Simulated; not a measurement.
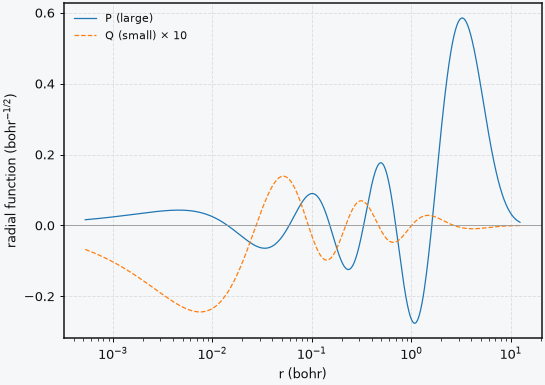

The large and small radial components of the 7s1/2 spinor. The spinor has κ = −1: the large component has l = 0 and 6 radial nodes (r = 0.0142, 0.0591, 0.152, 0.332, 0.698 and 1.61 bohr), the small one has l = 1. The small component carries 0.0039 % of the norm; ⟨r⟩ = 3.83 bohr and the eigenvalue is −4.48 eV.

**Cm: atomic calculation**

System: atomic curium (Cm) in the configuration [Rn] 5f7 6d1 7s2 (5f5/2: 6, 5f7/2: 1, 6d3/2: 1).
Method: Dirac Kohn-Sham, PBEsol, spin-unpolarised, spherical densities, point nucleus (the in-house radial solver).

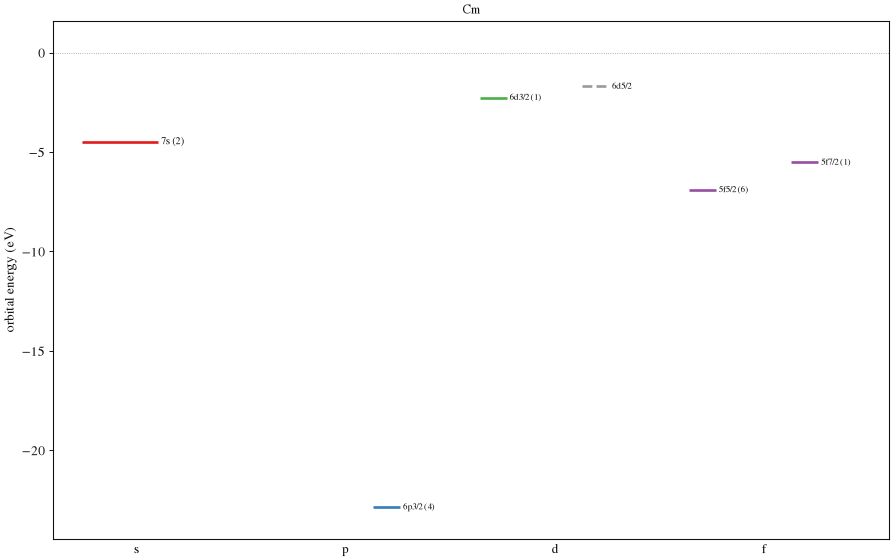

The outer levels are drawn by angular momentum (occupations in brackets, the lower j at the left of each column, empty levels dashed). The highest occupied level is 6d3/2 at −2.26 eV. The highest 4 occupied levels, from the top down, are 6d3/2 (−2.26 eV), 7s (−4.48 eV), 5f7/2 (−5.53 eV), 5f5/2 (−6.91 eV). The lowest empty level drawn is 6d5/2 at −1.70 eV. Spin-orbit splittings: 6d 0.558 eV, 5f 1.38 eV. The open 5f shell lies under a filled one.

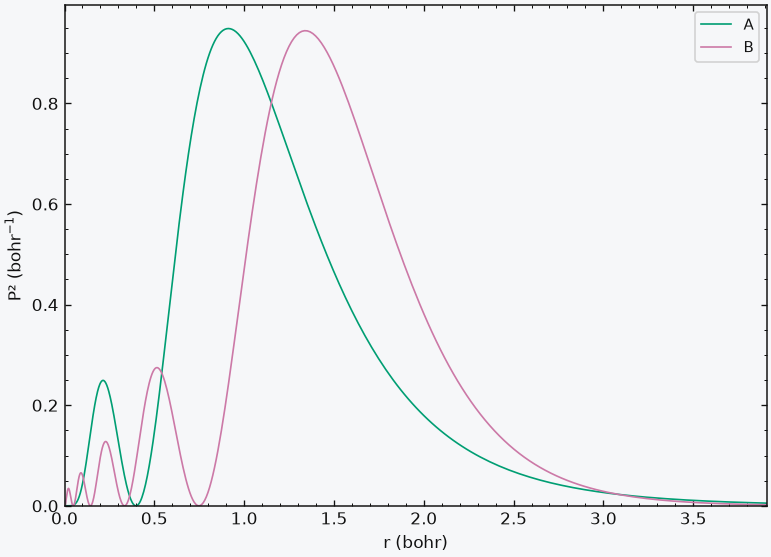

The radial probability densities P² (large components) of 5f5/2 and 6p1/2. A is 5f5/2; B is 6p1/2. 5f5/2: outer maximum at 0.912 bohr, ⟨r⟩ = 1.22 bohr, 1 node, eigenvalue −6.91 eV; 6p1/2: outer maximum at 1.34 bohr, ⟨r⟩ = 1.50 bohr, 4 nodes, eigenvalue −34.7 eV. The innermost lobes are too small to be seen at this scale.

Input and output of the run follow.

## Input
```
Z 96
configuration [Rn] 5f7 6d1 7s2
relativity Dirac
functional pbe_sol,pbe_sol
spin unpolarised
j_filling energy
nucleus point
c 137.035999084
max_iterations 51
```

Energies in input and log are in hartree, lengths in bohr.

Launched within a batch (the task file carries these settings):
```bash
python <driver script> task.json out
```

## Log
```
1s1/2   1   2.0000       -4726.00954325
2s1/2   1   2.0000        -897.19773195
2p1/2   1   2.0000        -866.00118365
2p3/2   1   4.0000        -691.72920289
3s1/2   1   2.0000        -229.60898142
3p1/2   1   2.0000        -215.48836296
3p3/2   1   4.0000        -174.88126676
3d3/2   1   4.0000        -153.01978729
3d5/2   1   6.0000        -144.99410920
4s1/2   1   2.0000         -60.00744932
4p1/2   1   2.0000         -53.58036772
4p3/2   1   4.0000         -42.76220945
4d3/2   1   4.0000         -32.68545061
4d5/2   1   6.0000         -30.72790520
4f5/2   1   6.0000         -17.45559017
4f7/2   1   8.0000         -16.92703518
5s1/2   1   2.0000         -13.65270410
5p1/2   1   2.0000         -11.07915150
5p3/2   1   4.0000          -8.38023677
5d3/2   1   4.0000          -4.63681134
5d5/2   1   6.0000          -4.23458619
5f5/2   1   6.0000          -0.25375666
5f7/2   1   1.0000          -0.20306136
6s1/2   1   2.0000          -2.03386516
6p1/2   1   2.0000          -1.27509651
6p3/2   1   4.0000          -0.84014390
6d3/2   1   1.0000          -0.08309185
6d5/2   1   0.0000          -0.06259504
7s1/2   1   2.0000          -0.16455887
Etot -31359.03339758667
Ekin 39489.975396962225
Encl -81949.66576627865
Eh 11611.668608317115
Exc -511.0116365873669
err 2.5779380284226683e-09
it 15
```

## Orbitals

```csv
orbital,occupation,energy (eV),⟨r⟩ (bohr),outer maximum (bohr)
1s,2,−128601.3,0.01278,0.00749
2s,2,−24414.0,0.05283,0.0454
2p1/2,2,−23565.1,0.04254,0.0320
2p3/2,4,−18822.9,0.05334,0.0415
3s,2,−6248.0,0.1379,0.128
3p1/2,2,−5863.7,0.1292,0.119
3p3/2,4,−4758.8,0.1486,0.137
3d3/2,4,−4163.9,0.1278,0.105
3d5/2,6,−3945.5,0.1334,0.110
4s,2,−1632.9,0.2985,0.285
4p1/2,2,−1458.0,0.2962,0.281
4p3/2,4,−1163.6,0.3338,0.317
4d3/2,4,−889.416,0.3288,0.304
4d5/2,6,−836.149,0.3398,0.314
4f5/2,6,−474.991,0.3251,0.264
4f7/2,8,−460.608,0.3304,0.269
5s,2,−371.509,0.6135,0.586
5p1/2,2,−301.479,0.6351,0.600
5p3/2,4,−228.038,0.7151,0.673
5d3/2,4,−126.174,0.7900,0.719
5d5/2,6,−115.229,0.8178,0.743
6s,2,−55.344,1.348,1.23
6p1/2,2,−34.697,1.504,1.34
6p3/2,4,−22.861,1.763,1.55
5f5/2,6,−6.905,1.223,0.912
5f7/2,1,−5.526,1.267,0.931
7s,2,−4.478,3.831,3.26
6d3/2,1,−2.261,3.071,2.19
6d5/2,0,−1.703,3.357,2.34
```

## Key numbers

- outcome: converged
- total energy: −31359.0334 hartree
- kinetic energy: 39489.9754 hartree
- electron–nucleus energy: −81949.6658 hartree
- Hartree energy: 11611.6686 hartree
- exchange–correlation energy: −511.011637 hartree
- radius at density 0.001 e/bohr³: 5.20 bohr
- SCF iterations: 15
- hardware: 1 thread of Arm Neoverse N1, 77 GiB of memory available, shared host
- wall time: 5.9 s
